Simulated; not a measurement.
**C₂H₁₀GeN₂ (SMILES NC(N)[CH2][GeH3]): density, localisation and related maps**

The calculation's input:

```
crystal:
  periodic: [false, false, false]
  atoms:
    - { symbol: "N", position_ang: [-0.1925, -0.6096, 1.6278] }
    - { symbol: C, position_ang: [0.5088, 0.2442, 0.655] }
    - { symbol: "N", position_ang: [1.9012, 0.1925, 0.9804] }
    - { symbol: C, position_ang: [0.3788, -0.2359, -0.7926] }
    - { symbol: Ge, position_ang: [2.15457, -0.97159, -1.42292] }
    - { symbol: H, position_ang: [-1.2646, -0.3904, 1.476] }
    - { symbol: H, position_ang: [-0.018, -1.5763, 1.452] }
    - { symbol: H, position_ang: [0.2073, 1.3217, 0.7236] }
    - { symbol: H, position_ang: [2.4479, 0.8974, 0.437] }
    - { symbol: H, position_ang: [2.0495, 0.5269, 2.0025] }
    - { symbol: H, position_ang: [0.17398, 0.61946, -1.46266] }
    - { symbol: H, position_ang: [-0.32267, -1.02906, -0.89092] }
    - { symbol: H, position_ang: [2.67231, -2.09378, -0.41472] }
    - { symbol: H, position_ang: [2.00815, -1.59299, -2.79488] }
    - { symbol: H, position_ang: [3.22598, 0.17037, -1.49441] }
basis:
  gaussian: { orbitals: def2-SVP }
hamiltonian:
  xc: pbe
relax:
  f_tol: 0.015
  max_steps: 40
output:
  orbitals: {}
```

Launched as:

```sh
dft run input.yaml --threads 2 --pin off --max-ram 3072MiB --backend cpu --events-out ev --progress --plain --runs-dir out
```

The fields are those of the relaxed geometry.

Computed with an electronic-structure code, RKS PBE/def2-SVP.

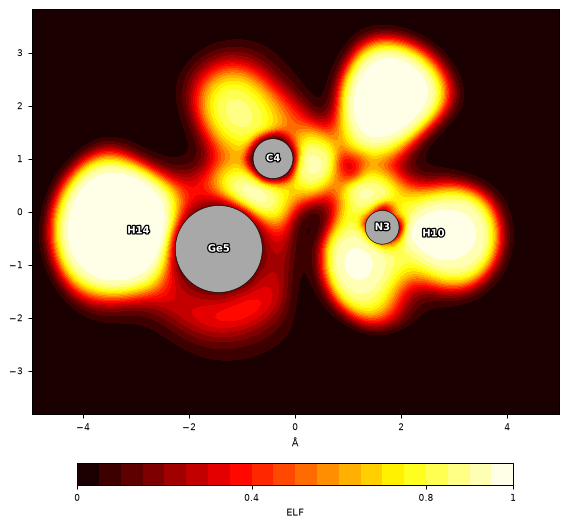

Figure 1. ELF on the plane of atoms C4, Ge5 and H14. Grey discs cover the atomic cores.

Question: What does the map show?

Answer: Atoms in the plane: N, C, Ge and H. C–Ge (1.99 Å): the ELF peaks at about 0.90 in the valence shell of C, 0.7 Å from its nucleus, and is about 0.70 at the midpoint. N–H (1.03 Å): the ELF climbs to about 1 towards the hydrogen, as it does in any bond to H; an ordinary covalent bond to hydrogen. Ge–H (1.56 Å): the ELF climbs to about 1 towards the hydrogen. The ELF also peaks beside N3, away from the bonds: lone-pair regions.

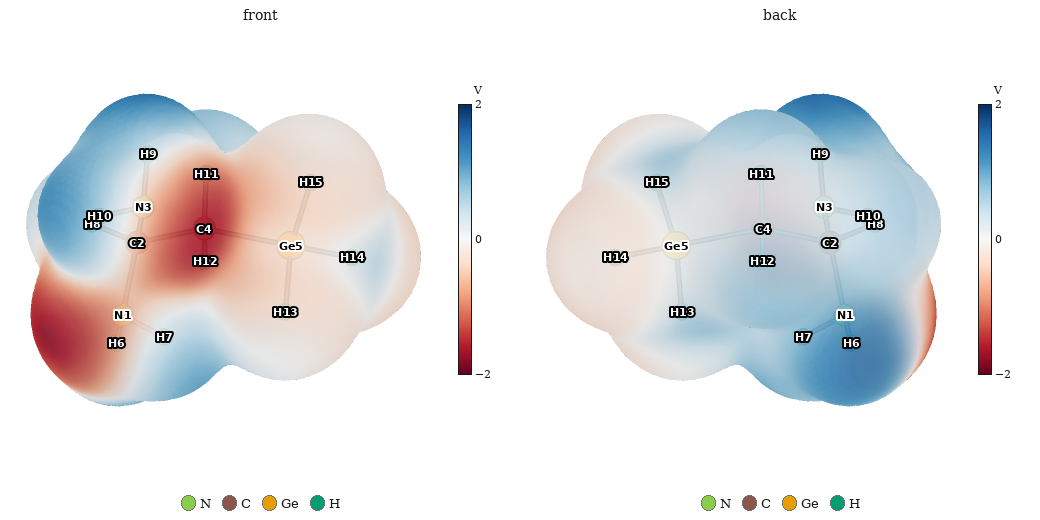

Figure 2. The molecular electrostatic potential painted on the density surface at 0.002 e/bohr³, seen from the front and from behind; the colour scale runs from red (negative) to blue (positive).

Question: Where is the surface potential most negative and most positive?

Answer: The most negative region (about −1.7 V) lies over N1, the most positive (about +1.4 V) over H6 and H9. N1 is a likely acceptor of a hydrogen bond.

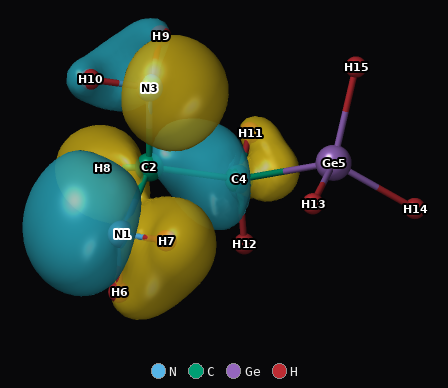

Figure 3. The HOMO at ±0.1 Å⁻³ᐟ² (yellow and cyan are the two phases), seen across its widest extent.

Question: What is the character of this orbital?

Answer: It lies mainly on N1 (about 45 %), N3 (about 15 %), C2 (about 10 %) and C4 (about 10 %). Its energy is −5.26 eV.

The PBE/def2-SVP relaxation behind this (15 atoms in its input) took 45 s of wall time on 2 threads of Arm Neoverse V1, with a peak memory of 0.19 GiB. The host was shared, so the time is rough. The program was a development build.
